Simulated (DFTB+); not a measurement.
## CHF₃S: geometry relaxation (part 3 of 3)

The same run, continued: CHF₃S; GFN1-xTB, R-SCC, dispersion built in (DFTB+ 25.1). The geometry comes from this level: PBE0-D4/def2-TZVP.

Geometry of the input (Å):
```
F  0.5557  -0.9046  1.2983
C  0.1261  -0.3949  0.1465
F  -0.9823  -1.0450  -0.2085
F  1.0417  -0.6497  -0.7884
S  -0.1500  1.3721  0.3871
H  -0.5492  1.5581  -0.8812
```

File detailed.out:
```
Fermi distribution function

Geometry optimization step: 27

********************************************************************************
 iSCC Total electronic   Diff electronic      SCC error
    5   -0.21831276E+02   -0.59076299E-09    0.66896353E-05
********************************************************************************

 Total charge:    -0.00000000

 Atomic gross charges (e)
 Atom           Charge
    1      -0.22649892
    2       0.68022765
    3      -0.24212492
    4      -0.24212664
    5      -0.14191238
    6       0.17243520

Nr. of electrons (up):     32.00000000
Atom populations (up)
 Atom       Population
    1       7.22649892
    2       3.31977235
    3       7.24212492
    4       7.24212664
    5       6.14191238
    6       0.82756480

l-shell populations (up)
 Atom Sh.   l       Population
    1   1   0       1.80768638
    1   2   1       5.41881254
    2   1   0       1.00990427
    2   2   1       2.30986808
    3   1   0       1.81518735
    3   2   1       5.42693757
    4   1   0       1.81518490
    4   2   1       5.42694175
    5   1   0       1.91074381
    5   2   1       4.24184923
    5   3   2      -0.01068067
    6   1   0       0.80926083
    6   2   0       0.01830396

Orbital populations (up)
 Atom Sh.   l   m       Population  Label
    1   1   0   0       1.80768638  s
    1   2   1  -1       1.88447811  p_y
    1   2   1   0       1.62733509  p_z
    1   2   1   1       1.90699934  p_x
    2   1   0   0       1.00990427  s
    2   2   1  -1       0.87792068  p_y
    2   2   1   0       0.71012039  p_z
    2   2   1   1       0.72182700  p_x
    3   1   0   0       1.81518735  s
    3   2   1  -1       1.84523824  p_y
    3   2   1   0       1.92450724  p_z
    3   2   1   1       1.65719209  p_x
    4   1   0   0       1.81518490  s
    4   2   1  -1       1.93843363  p_y
    4   2   1   0       1.73739514  p_z
    4   2   1   1       1.75111298  p_x
    5   1   0   0       1.91074381  s
    5   2   1  -1       1.07732089  p_y
    5   2   1   0       1.29015301  p_z
    5   2   1   1       1.87437533  p_x
    5   3   2  -2      -0.00444980  d_xy
    5   3   2  -1      -0.00016243  d_yz
    5   3   2   0      -0.00103200  d_z2
    5   3   2   1      -0.00346348  d_xz
    5   3   2   2      -0.00157296  d_x2-y2
    6   1   0   0       0.80926083  s
    6   2   0   0       0.01830396  s2

Fermi level:                        -0.3476440073 H           -9.4599 eV
Band energy:                       -21.6450402973 H         -588.9915 eV
TS:                                  0.0000000000 H            0.0000 eV
Band free energy (E-TS):           -21.6450402973 H         -588.9915 eV
Extrapolated E(0K):                -21.6450402973 H         -588.9915 eV
Input / Output electrons (q):     32.0000000000     32.0000000000

Energy H0:                         -21.8944267775 H         -595.7777 eV
Energy SCC:                          0.0631508565 H            1.7184 eV
Total Electronic energy:           -21.8312759210 H         -594.0592 eV
Repulsive energy:                    0.0480599299 H            1.3078 eV
Halogen correction energy:           0.0000000000 H            0.0000 eV
Total energy:                      -21.7845965625 H         -592.7890 eV
Extrapolated to 0:                 -21.7845965625 H         -592.7890 eV
Total Mermin free energy:          -21.7845965625 H         -592.7890 eV
Force related energy:              -21.7845965625 H         -592.7890 eV

Non-constrained calculation

SCC converged

Full geometry written in geo_end.{xyz|gen}

Total Forces
    1      0.000194327228     -0.000770437754      0.000161181094
    2      0.000084912070     -0.000420174964      0.000006548657
    3     -0.000093664572      0.000771008826      0.000340680017
    4     -0.000019318873      0.000783731087      0.000315714552
    5      0.000101723119     -0.000392261971      0.000091541658
    6     -0.000267978973      0.000028134775     -0.000915665978

Maximal derivative component:        0.915666E-03 au

Dipole moment:   -0.25094776    0.68865039   -0.40714930 au
Dipole moment:   -0.63784564    1.75037484   -1.03487039 Debye

Geometry converged
```

Trajectory as extended XYZ (Å, eV, eV/Å), 28 frames, from step=0 to step=27:
```
6
Properties=species:S:1:pos:R:3 step=0 energy=-592.77788
F     0.5557   -0.9046    1.2983
C     0.1261   -0.3949    0.1465
F    -0.9823   -1.0450   -0.2085
F     1.0417   -0.6497   -0.7884
S    -0.1500    1.3721    0.3871
H    -0.5492    1.5581   -0.8812
6
Properties=species:S:1:pos:R:3 step=1 energy=-592.77799
F     0.5557   -0.9046    1.2983
C     0.1261   -0.3949    0.1465
F    -0.9823   -1.0450   -0.2085
F     1.0417   -0.6497   -0.7884
S    -0.1500    1.3721    0.3870
H    -0.5492    1.5581   -0.8812
6
Properties=species:S:1:pos:R:3 step=2 energy=-592.77819
F     0.5557   -0.9046    1.2982
C     0.1261   -0.3948    0.1466
F    -0.9823   -1.0450   -0.2085
F     1.0417   -0.6497   -0.7884
S    -0.1500    1.3720    0.3869
H    -0.5492    1.5581   -0.8811
6
Properties=species:S:1:pos:R:3 step=3 energy=-592.77850
F     0.5557   -0.9046    1.2982
C     0.1261   -0.3947    0.1467
F    -0.9823   -1.0450   -0.2085
F     1.0417   -0.6497   -0.7884
S    -0.1501    1.3719    0.3867
H    -0.5491    1.5581   -0.8810
6
Properties=species:S:1:pos:R:3 step=4 energy=-592.77890
F     0.5557   -0.9047    1.2981
C     0.1262   -0.3945    0.1469
F    -0.9823   -1.0450   -0.2085
F     1.0417   -0.6497   -0.7884
S    -0.1501    1.3717    0.3865
H    -0.5491    1.5581   -0.8808
6
Properties=species:S:1:pos:R:3 step=5 energy=-592.77938
F     0.5556   -0.9047    1.2981
C     0.1262   -0.3944    0.1471
F    -0.9823   -1.0450   -0.2085
F     1.0417   -0.6496   -0.7884
S    -0.1502    1.3715    0.3862
H    -0.5490    1.5581   -0.8806
6
Properties=species:S:1:pos:R:3 step=6 energy=-592.77994
F     0.5556   -0.9047    1.2980
C     0.1262   -0.3942    0.1474
F    -0.9823   -1.0449   -0.2085
F     1.0417   -0.6496   -0.7884
S    -0.1502    1.3713    0.3858
H    -0.5490    1.5581   -0.8803
6
Properties=species:S:1:pos:R:3 step=7 energy=-592.78063
F     0.5556   -0.9048    1.2978
C     0.1262   -0.3939    0.1477
F    -0.9823   -1.0449   -0.2085
F     1.0417   -0.6496   -0.7884
S    -0.1503    1.3710    0.3853
H    -0.5489    1.5581   -0.8800
6
Properties=species:S:1:pos:R:3 step=8 energy=-592.78146
F     0.5556   -0.9049    1.2977
C     0.1263   -0.3936    0.1480
F    -0.9823   -1.0449   -0.2085
F     1.0417   -0.6496   -0.7884
S    -0.1504    1.3707    0.3847
H    -0.5488    1.5582   -0.8797
6
Properties=species:S:1:pos:R:3 step=9 energy=-592.78244
F     0.5555   -0.9049    1.2975
C     0.1263   -0.3931    0.1485
F    -0.9823   -1.0448   -0.2085
F     1.0416   -0.6495   -0.7884
S    -0.1505    1.3702    0.3839
H    -0.5486    1.5582   -0.8792
6
Properties=species:S:1:pos:R:3 step=10 energy=-592.78355
F     0.5555   -0.9050    1.2973
C     0.1264   -0.3926    0.1491
F    -0.9823   -1.0447   -0.2085
F     1.0416   -0.6494   -0.7884
S    -0.1507    1.3696    0.3830
H    -0.5485    1.5582   -0.8786
6
Properties=species:S:1:pos:R:3 step=11 energy=-592.78476
F     0.5554   -0.9052    1.2970
C     0.1265   -0.3920    0.1498
F    -0.9824   -1.0447   -0.2086
F     1.0416   -0.6494   -0.7884
S    -0.1509    1.3689    0.3819
H    -0.5483    1.5582   -0.8779
6
Properties=species:S:1:pos:R:3 step=12 energy=-592.78600
F     0.5554   -0.9053    1.2966
C     0.1266   -0.3912    0.1507
F    -0.9823   -1.0445   -0.2085
F     1.0415   -0.6492   -0.7884
S    -0.1511    1.3680    0.3805
H    -0.5480    1.5583   -0.8770
6
Properties=species:S:1:pos:R:3 step=13 energy=-592.78715
F     0.5553   -0.9056    1.2962
C     0.1267   -0.3903    0.1517
F    -0.9823   -1.0443   -0.2085
F     1.0415   -0.6491   -0.7884
S    -0.1514    1.3669    0.3788
H    -0.5478    1.5583   -0.8760
6
Properties=species:S:1:pos:R:3 step=14 energy=-592.78809
F     0.5552   -0.9058    1.2958
C     0.1268   -0.3893    0.1528
F    -0.9823   -1.0441   -0.2085
F     1.0414   -0.6489   -0.7883
S    -0.1517    1.3657    0.3769
H    -0.5474    1.5584   -0.8749
6
Properties=species:S:1:pos:R:3 step=15 energy=-592.78864
F     0.5551   -0.9062    1.2953
C     0.1269   -0.3881    0.1540
F    -0.9822   -1.0437   -0.2084
F     1.0412   -0.6485   -0.7881
S    -0.1520    1.3641    0.3747
H    -0.5471    1.5585   -0.8737
6
Properties=species:S:1:pos:R:3 step=16 energy=-592.78867
F     0.5551   -0.9067    1.2948
C     0.1271   -0.3870    0.1552
F    -0.9820   -1.0431   -0.2082
F     1.0409   -0.6481   -0.7878
S    -0.1523    1.3623    0.3724
H    -0.5468    1.5586   -0.8725
6
Properties=species:S:1:pos:R:3 step=17 energy=-592.78868
F     0.5551   -0.9067    1.2948
C     0.1271   -0.3870    0.1552
F    -0.9820   -1.0431   -0.2082
F     1.0409   -0.6480   -0.7878
S    -0.1523    1.3623    0.3724
H    -0.5468    1.5586   -0.8725
6
Properties=species:S:1:pos:R:3 step=18 energy=-592.78869
F     0.5551   -0.9067    1.2948
C     0.1270   -0.3870    0.1551
F    -0.9819   -1.0431   -0.2082
F     1.0409   -0.6480   -0.7878
S    -0.1523    1.3623    0.3725
H    -0.5468    1.5586   -0.8726
6
Properties=species:S:1:pos:R:3 step=19 energy=-592.78872
F     0.5551   -0.9068    1.2948
C     0.1270   -0.3871    0.1551
F    -0.9819   -1.0431   -0.2082
F     1.0409   -0.6480   -0.7877
S    -0.1523    1.3622    0.3725
H    -0.5468    1.5586   -0.8726
6
Properties=species:S:1:pos:R:3 step=20 energy=-592.78874
F     0.5551   -0.9068    1.2948
C     0.1270   -0.3871    0.1550
F    -0.9819   -1.0430   -0.2082
F     1.0409   -0.6480   -0.7877
S    -0.1522    1.3622    0.3725
H    -0.5469    1.5586   -0.8727
6
Properties=species:S:1:pos:R:3 step=21 energy=-592.78877
F     0.5551   -0.9068    1.2948
C     0.1270   -0.3871    0.1550
F    -0.9819   -1.0430   -0.2081
F     1.0409   -0.6479   -0.7877
S    -0.1522    1.3622    0.3726
H    -0.5469    1.5586   -0.8728
6
Properties=species:S:1:pos:R:3 step=22 energy=-592.78881
F     0.5552   -0.9069    1.2949
C     0.1270   -0.3872    0.1549
F    -0.9819   -1.0429   -0.2081
F     1.0408   -0.6478   -0.7876
S    -0.1522    1.3622    0.3726
H    -0.5469    1.5586   -0.8729
6
Properties=species:S:1:pos:R:3 step=23 energy=-592.78885
F     0.5552   -0.9069    1.2949
C     0.1270   -0.3873    0.1548
F    -0.9819   -1.0428   -0.2081
F     1.0408   -0.6478   -0.7876
S    -0.1522    1.3621    0.3727
H    -0.5470    1.5587   -0.8730
6
Properties=species:S:1:pos:R:3 step=24 energy=-592.78890
F     0.5552   -0.9070    1.2949
C     0.1270   -0.3874    0.1547
F    -0.9818   -1.0427   -0.2080
F     1.0408   -0.6477   -0.7875
S    -0.1521    1.3621    0.3728
H    -0.5470    1.5587   -0.8732
6
Properties=species:S:1:pos:R:3 step=25 energy=-592.78896
F     0.5552   -0.9071    1.2950
C     0.1270   -0.3875    0.1546
F    -0.9818   -1.0426   -0.2079
F     1.0407   -0.6475   -0.7874
S    -0.1521    1.3620    0.3729
H    -0.5471    1.5587   -0.8734
6
Properties=species:S:1:pos:R:3 step=26 energy=-592.78901
F     0.5553   -0.9072    1.2951
C     0.1270   -0.3876    0.1545
F    -0.9817   -1.0424   -0.2079
F     1.0407   -0.6474   -0.7873
S    -0.1520    1.3619    0.3731
H    -0.5472    1.5587   -0.8737
6
Properties=species:S:1:pos:R:3 step=27 energy=-592.78907
F     0.5553   -0.9074    1.2951
C     0.1270   -0.3878    0.1544
F    -0.9817   -1.0422   -0.2077
F     1.0406   -0.6472   -0.7872
S    -0.1520    1.3618    0.3732
H    -0.5473    1.5587   -0.8740
```

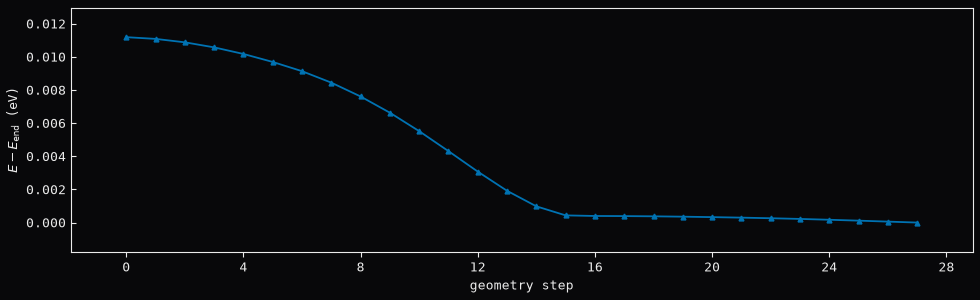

Fig. 1: Progress of the relaxation, step by step (steps are counted from 0).

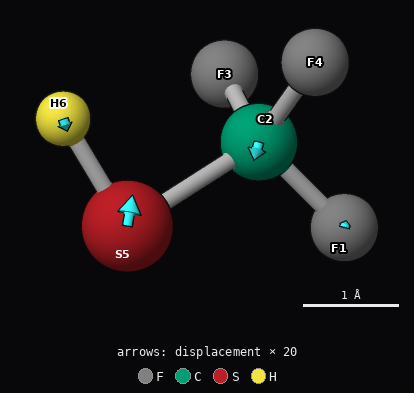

Fig. 2: The starting structure with the displacements as teal arrows, magnified 20 times (ball-and-stick view, seen at a tilt). The two geometries are laid on each other by the best rigid fit. The largest move after the best rigid fit is that of S5, 0.017 Å. By element the largest moves are S 0.017 Å, C 0.011 Å, H 0.007 Å, F 0.004 Å. Among the contacts that change: S5–H6 1.343 → 1.323 Å, C2–S5 1.805 → 1.785 Å, F1–C2 1.331 → 1.325 Å, C2–F3 1.333 → 1.337 Å. Over 27 geometry steps the energy falls by 0.011 eV. (Atoms are counted from 1 in the order of the input.)

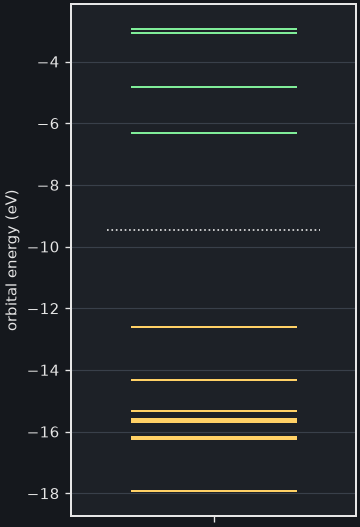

Fig. 3: Orbital energies near the frontier; the dotted line parts filled from empty levels, and levels within 0.02 eV of each other stand side by side. Highest filled −12.62 eV, lowest empty −6.30 eV, 6.32 eV apart.

Key numbers:

| quantity | value |
| --- | --- |
| outcome | converged |
| Mermin free energy | −21.784597 hartree |
| basis functions | 27 |
| largest force | 0.049 eV/Å |
| HOMO | −12.62 eV |
| LUMO | −6.30 eV |
| dipole moment | 2.13 D |
| peak memory | 0.071 GiB |

Remarks:

Settings noted for this run: optimiser.

The DFTB+ run behind this (6 atoms in its input) took 0.3 s (wall time) on one thread of AMD EPYC 7B13 (Zen 3). Launch command: `dftb+ > run.log`. The host was shared with other jobs, which can slow a run.
